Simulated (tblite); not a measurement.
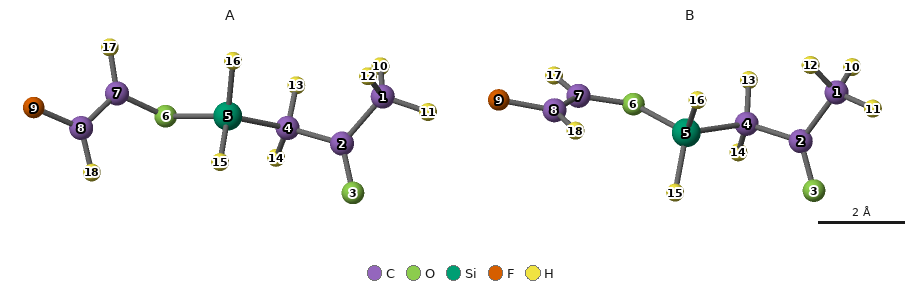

Two geometries of C$_{5}$H$_{9}$FO$_{2}$Si, drawn at one scale. One is the start of a relaxation, the other its converged end. A ball-and-stick model, seen face on.

The calculation used GFN2-xTB geometry optimisation, gas phase in tblite. 

Q: Which geometry has the lower energy?

A: Structure B is the relaxed one. The atom that moves furthest after the best rigid fit is H18 (1.60 Å). By element the largest moves are H 1.60 Å, C 0.60 Å, Si 0.39 Å, O 0.36 Å, F 0.24 Å. Near-neighbour distances that change, for instance: Si5–O6 1.766 → 1.634 Å, O6–C7 1.406 → 1.337 Å, C4–Si5 1.855 → 1.902 Å, C4–H13 1.128 → 1.088 Å. Bond angles that change, for instance: Si5–O6–C7 114.3° → 131.9°, C7–C8–H18 116.5° → 126.1°, F9–C8–H18 121.9° → 113.3°. Groups turn about O6–C7 by about 95°, C1–C2 by about 30°, C4–Si5 by about 25°. After 169 geometry steps the energy has fallen by 74.2 kJ/mol.

The GFN2-xTB geometry optimisation behind this (18 atoms in its input) took 2.1 s (wall time) on one thread of Arm Neoverse N1, with a peak memory of 0.18 GiB. The host was shared, so the time is rough.
